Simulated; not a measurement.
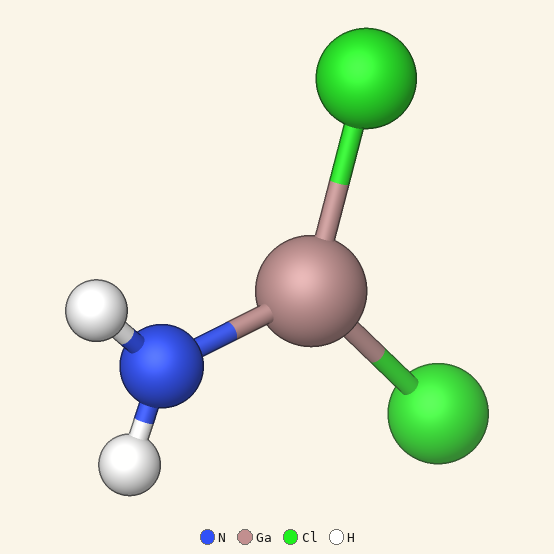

The structure as it stands in the input.

Input file:

```yaml
crystal:
  periodic: [false, false, false]
  atoms:
    - {symbol: N, position_ang: [-0.171993, 1.044654, -0.085019]}
    - {symbol: Ga, position_ang: [0.140180, -0.714932, 0.029616]}
    - {symbol: Cl, position_ang: [1.637003, -1.463798, 1.337573]}
    - {symbol: Cl, position_ang: [-0.961312, -2.087487, -1.159850]}
    - {symbol: H, position_ang: [0.296908, 1.722196, 0.489991]}
    - {symbol: H, position_ang: [-0.898687, 1.435268, -0.658513]}
basis:
  gaussian: {orbitals: "6-31G*"}
hamiltonian: {xc: {name: r2SCAN}, dispersion: rvv10}
md: {timestep: 0.5 fs, n_steps: 30, ensemble: nvt_nose_hoover, temperature: 1500, initial_velocities: maxwell_boltzmann, seed: 856}
```

Command:

```sh
dft run in.yaml --threads 4 --pin off --events-out ev --progress --plain --max-ram 10444MiB
```

Result (its end):

```
mean field -78934.65824817 eV, -2900.7951867874 hartree, gradient 1.2e-5 eV, S^2 0.000000; 1 other end points of the search recorded, 0 dependent functions left out
the calculation of the forces begins
reference -78934.65826209 eV, -2900.7951872987 hartree; 37, 37 occupied and 55, 55 virtual orbitals, 1114 factors
md step    30: t =    15.00 fs  T =   686.6 K  F+E_penalty+E_count = -78934.65824817 eV  E_kin = 0.354988 eV  conserved = -78934.30558394 eV  (30 SCF iters)
Total energy: -78934.65826209 eV, -2900.7951872987 hartree
Atom 0 at    -0.329498     1.025247    -0.214672 Å, force     3.564392     2.240939     0.847602 eV/Å
Atom 1 at     0.136229    -0.671130     0.041424 Å, force     0.622990    -1.056077     0.455619 eV/Å
Atom 2 at     1.697381    -1.568211     1.383673 Å, force    -1.006529     0.796186    -0.913410 eV/Å
Atom 3 at    -0.948235    -2.063852    -1.160537 Å, force    -0.048920    -0.217113     0.109860 eV/Å
Atom 4 at     0.414539     1.802596    -0.200430 Å, force    -1.377676    -1.783248     0.336412 eV/Å
Atom 5 at    -1.137677     1.435617    -0.580319 Å, force    -1.754257     0.019313    -0.836084 eV/Å
Dipole moment:    -0.100089     0.718023    -0.114960 e Å
```

The calculation finished and met its thresholds.

The calculation behind this (6 atoms in its input) took 1.8 min of wall time on 4 threads of Arm Neoverse V1. The host was shared, so the time is rough. The program was a development build.
